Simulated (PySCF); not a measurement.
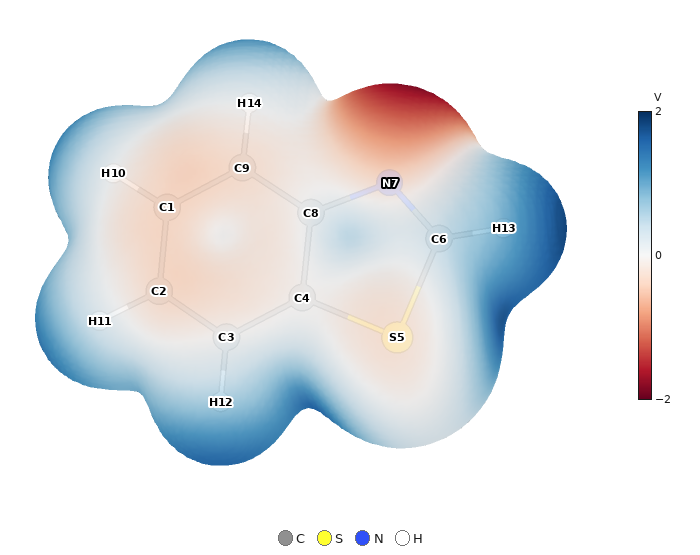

C7H5NS (benzothiazole). The molecular electrostatic potential painted on the density surface at 0.004 e/bohr³, seen at a tilt; red is negative and blue positive.

Geometry: GFN2-xTB.

These are results of PySCF 2.14.0, PBE0/def2-SVPD, SCF density, gas phase, not measurements.

```xyz
14

C    -1.7127    0.8558   -0.1492
C    -1.8992   -0.5080    0.0727
C    -0.8238   -1.3619    0.2168
C     0.4500   -0.8249    0.1348
S     1.9895   -1.6211    0.2735
C     2.7438   -0.0604    0.0213
N     1.9649    0.9310   -0.1455
C     0.6523    0.5560   -0.0906
C    -0.4480    1.3968   -0.2327
H    -2.5762    1.4952   -0.2564
H    -2.9017   -0.9042    0.1332
H    -0.9648   -2.4175    0.3888
H     3.8138    0.0139    0.0151
H    -0.2885    2.4489   -0.4040
```

Which sites attract a positive test charge, and which a negative one?

Answer. A positive charge is drawn to the negative regions and a negative charge to the positive ones. The most negative region (about −1.8 V, or −42 kcal/mol for a unit charge) lies over N7, the most positive (about +1.8 V, or +42 kcal/mol for a unit charge) over S5 and H13. N7 is a likely acceptor of a hydrogen bond.

What dipole moment does the calculation give?

Answer. Its dipole moment is 1.28 D.

Run time: the TDDFT PBE0/def2-SVPD run behind this (14 atoms in its input) needed 40 s on one thread of Arm Neoverse V2, with a peak memory of 0.86 GiB. The host was shared, so the time is rough.
